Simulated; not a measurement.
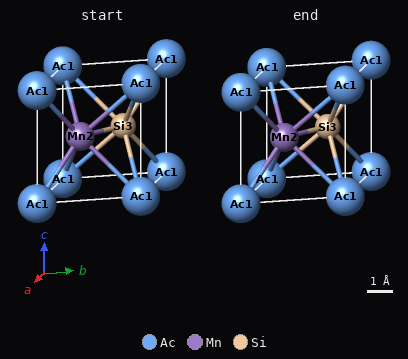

The structure of solid AcMnSi (built on the BaPtSb type) (coarse preliminary run) before (left) and after (right) a relaxation, at one scale.

The picture is a ball-and-stick view of the cell of the calculation, seen slightly off an axis.

Theory: DFT PBE, scalar-relativistic, plane waves, PAW. Settings: plane-wave cutoff 600 eV; k-point mesh 6 × 6 × 4; occupations gaussian; smearing width 0.05 eV; collinear spin; cell relaxed at fixed volume; force threshold 0.04 eV/Å; at most 40 steps.

Question: Describe what moved and what it gained.

Answer: The atoms keep their places relative to the cell (all moves are under 0.005 Å). The drawn cell changes at constant volume: a = b 4.326 → 4.357 Å (+0.7 %), c 4.659 → 4.593 Å (−1.4 %). Near-neighbour distances that change, for instance: Mn2–Si3 2.498 → 2.516 Å, Ac1–Si3 3.415 → 3.406 Å, Ac1–Mn2 3.415 → 3.406 Å. The space group stays P-6m2 (No. 187). Over 1 accepted move (2 points after the start) the energy falls by 2.3 meV per atom. All forces vanish by symmetry, so only the cell relaxes. The pressure goes from −0.73 to −0.99 GPa. At 1 point the geometry stayed and the basis and grid were re-selected for the new cell (energy shift of less than 0.05 meV per atom at most each time).

Run time: the PBE fixed-volume relaxation behind this (3 atoms in its input) took 46 s (wall time) on 2 threads (processor not recorded). The program was a development build.
